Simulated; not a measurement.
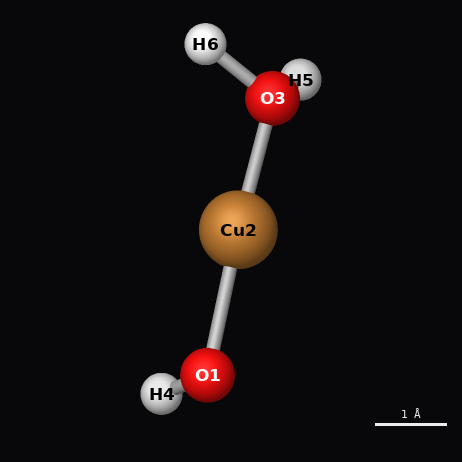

The picture comes from a calculation with the program.

The view is orthographic, and the bar gives the scale. The species is neutral and a spin singlet. Geometry: moved along internal coordinates away from the minimum.

Write Cartesian coordinates in Å in the frame of the picture: x to the right, y up, z towards the viewer, origin at the mean of the atomic positions.

```xyz
6
CuH3O2
O   -0.33  -2.45   0.36
Cu   0.10  -0.37   0.18
O    0.59   1.50   0.12
H   -0.99  -2.72  -0.29
H    0.99   1.77  -0.71
H   -0.36   2.27   0.34
```

The PBE-D4/def2-TZVPP run behind this (6 atoms in its input) took 1.7 s of wall time on 4 threads (processor not recorded). The program was a development build.
